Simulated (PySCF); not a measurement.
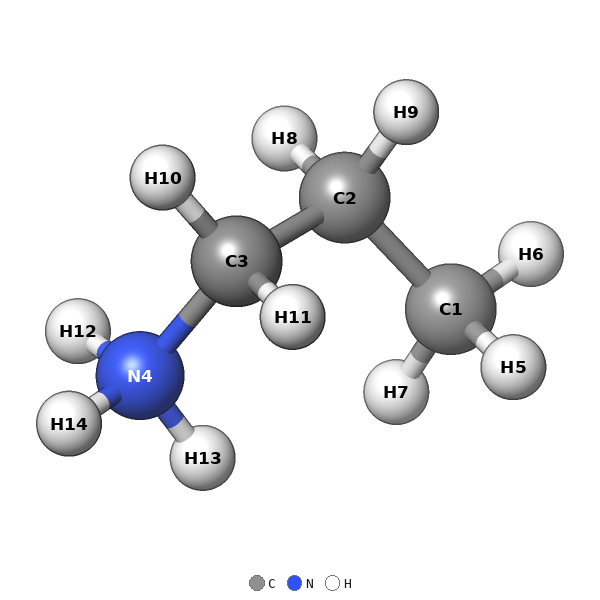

The species has charge +1 and is a spin singlet. The computed structure is the end point of a PBE0-D3(BJ)/def2-SVP optimisation. No frequency run is at hand to confirm it as a minimum. Method: B3LYP/pcJ-1 indirect spin-spin coupling, non-relativistic, gas phase (PySCF 2.14.0). Isotopes: 13C, 1H, 15N.

Give the spin–spin coupling constants of these pairs, with the number of bonds between them: C3/N4, N4/H14, N4/H12, N4/H13, N4/H10, N4/H11, C1/N4, N4/H8, N4/H9.

| pair | bonds apart | J (Hz) |
| --- | --- | --- |
| C3, N4 | 1 | −2.4 |
| N4, H14 | 1 | −79.3 |
| N4, H12 | 1 | −77.9 |
| N4, H13 | 1 | −78.0 |
| N4, H10 | 2 | −0.8 |
| N4, H11 | 2 | −1.1 |
| C1, N4 | 3 | −1.0 |
| N4, H8 | 3 | −2.4 |
| N4, H9 | 3 | −9.6 |

Run time: the B3LYP/pcJ-1 indirect spin-spin coupling run behind this (14 atoms in its input) took 22 s (wall time) on one thread (processor not recorded).
